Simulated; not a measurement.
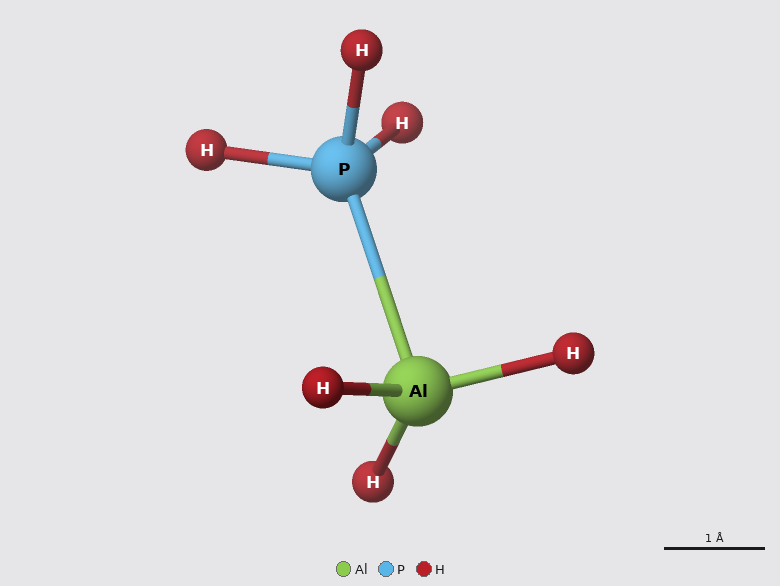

Figure made from data computed with an electronic-structure code.

Ball-and-stick drawing of a structure. Every bond is drawn as one stick, whatever its order.

What is the molecular formula?

AlH6P, 8 atoms: 1 aluminium, 6 hydrogen and 1 phosphorus.

How many atoms are distinct by symmetry?

4: 1 Al, 1 P, 3 H, 3 H.

Count the bonded pairs by element.

3 Al–H, 3 P–H, 1 Al–P.

Timing: the run behind this (8 atoms in its input) took 10 s (wall time) on 4 threads of Arm Neoverse V1. The host was shared, and the program was a development build.
